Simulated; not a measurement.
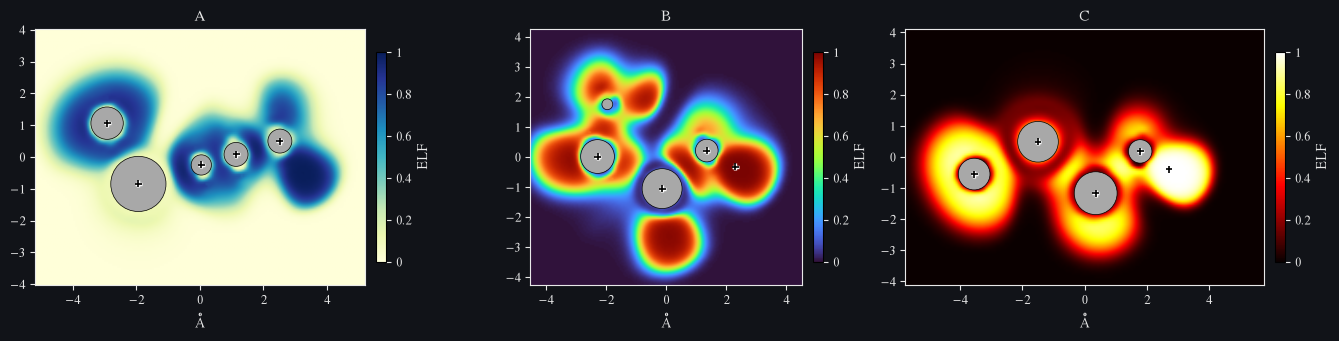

The electron localisation function of 3 systems, each on a plane through atoms (crosses mark nuclei in the plane; grey discs cover the cores).

The calculation used RKS PBE0-D4/def2-TZVPP.

System 1: CH3Cl3SeSn (SMILES C[Se][Sn]([Cl])([Cl])[Cl]), the plane of atoms Se2, C1 and H7. Geometry: PBE0-D4/def2-TZVP; core potentials replace the inner electrons of Sn.

```yaml
atoms:
  - { symbol: C, position_ang: [0.0286, -1.1556, 1.3190] }
  - { symbol: Se, position_ang: [1.5535, -0.3066, 0.4229] }
  - { symbol: Sn, position_ang: [0.1702, 1.0134, -1.1625] }
  - { symbol: Cl, position_ang: [-1.1716, -0.3416, -2.4689] }
  - { symbol: Cl, position_ang: [1.4797, 2.2942, -2.5542] }
  - { symbol: Cl, position_ang: [-1.3038, 2.4110, -0.0590] }
  - { symbol: H, position_ang: [0.4696, -1.7974, 2.0802] }
  - { symbol: H, position_ang: [-0.5998, -0.4045, 1.7916] }
  - { symbol: H, position_ang: [-0.5378, -1.7591, 0.6137] }
```

System 2: C2H7AlS2, the plane of atoms C1, Al2 and S4. Geometry: PBE0-D4/def2-TZVP.

```yaml
atoms:
  - { symbol: C, position_ang: [-1.2486, 1.0616, 0.8188] }
  - { symbol: Al, position_ang: [-0.2027, -0.4598, 1.4580] }
  - { symbol: S, position_ang: [2.0337, -0.4536, 1.1520] }
  - { symbol: S, position_ang: [1.0262, -1.5588, -0.2865] }
  - { symbol: C, position_ang: [0.9289, -0.4573, -1.7125] }
  - { symbol: H, position_ang: [-1.6665, 1.6037, 1.6738] }
  - { symbol: H, position_ang: [-0.6635, 1.7771, 0.2365] }
  - { symbol: H, position_ang: [-2.0973, 0.7350, 0.2092] }
  - { symbol: H, position_ang: [-0.7558, -1.5296, 2.4849] }
  - { symbol: H, position_ang: [1.9317, -0.3091, -2.1107] }
  - { symbol: H, position_ang: [0.3059, -0.9606, -2.4550] }
  - { symbol: H, position_ang: [0.4850, 0.4962, -1.4345] }
```

System 3: C2H3Cl3GaN (SMILES CC#[N+][Ga-]([Cl])([Cl])[Cl]), the plane of atoms N3, Ga4 and Cl5. Geometry: PBE0-D4/def2-TZVP.

```
atom    x (Å)    y (Å)    z (Å)
   C   0.0686  -1.4126   1.7802
   C   0.0289  -0.5224   0.6487
   N  -0.0026   0.1839  -0.2481
  Ga  -0.0547   1.4702  -1.8649
  Cl   2.0455   1.6674  -2.2747
  Cl  -1.0314   3.1681  -0.9811
  Cl  -1.2071   0.3070  -3.2564
   H   0.2004  -2.4384   1.4323
   H   0.9020  -1.1392   2.4294
   H  -0.8664  -1.3353   2.3374
```

Match each panel to its system.

Panel A is system 3, C2H3Cl3GaN: the plane holds C, N, Ga and Cl. C–N (1.14 Å): the ELF peaks at about 0.85 between the atoms; a short, multiple covalent bond. Panel B is system 2, C2H7AlS2: the plane holds C, Al, S and H. C–Al (1.95 Å): the ELF peaks at about 0.95 between the atoms, as expected for a shared but strongly polarised pair. Panel C is system 1, CH3Cl3SeSn: the plane holds C, Se, Sn, Cl and H. C–Se (1.96 Å): the ELF peaks at about 0.90 between the atoms: localised, covalent bonding.

Time and hardware: 3 timed runs behind this (PBE0-D4/def2-TZVPP single point; inputs of 9 to 12 atoms) took 2.5 to 10 s of wall time each, on 4 threads of AMD EPYC 9R45 or Arm Neoverse V1. Launch command of the longest: `dft run in.yaml --threads 4 --pin off --events-out ev --progress --plain --max-ram 11315MiB`. The hosts were shared with other jobs. The program was a development build.
